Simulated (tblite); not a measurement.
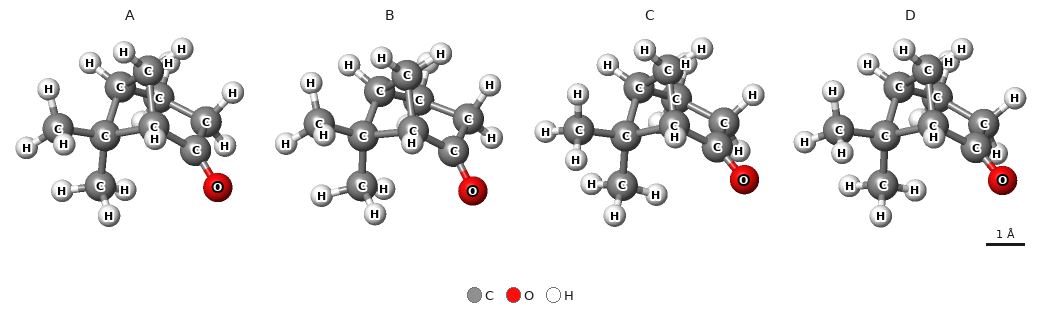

4 geometries from one relaxation of C₉H₁₄O, in shuffled order. The picture is a ball-and-stick view, seen at a tilt.

Method: GFN2-xTB geometry optimisation, gas phase (tblite). 

**Order the frames from highest to lowest energy.**

B, A, D, C. They are steps 0, 20, 38, 92, at +0.936 eV, +0.117 eV, +0.036 eV relative to the last. The energy falls by 0.936 eV in 92 geometry steps. The largest move after the best rigid fit is that of an H atom, 0.75 Å. Largest moves by element: H 0.75 Å, O 0.55 Å, C 0.23 Å. Among the contacts that change: C–C 1.489 → 1.548 Å, C–H 1.135 → 1.088 Å, C–C 1.488 → 1.526 Å, C–C 1.514 → 1.537 Å. Among the angles between lasting bonds that change: C–C–C 103.9° → 114.2°, C–C–C 108.8° → 117.7°, C–C–C 116.2° → 108.4°. Groups turn about C–C by about 35°, C–C by about 35°, C–C by about 20°. Cost: 0.63 s on 1 thread of Arm Neoverse V2, on a shared host.
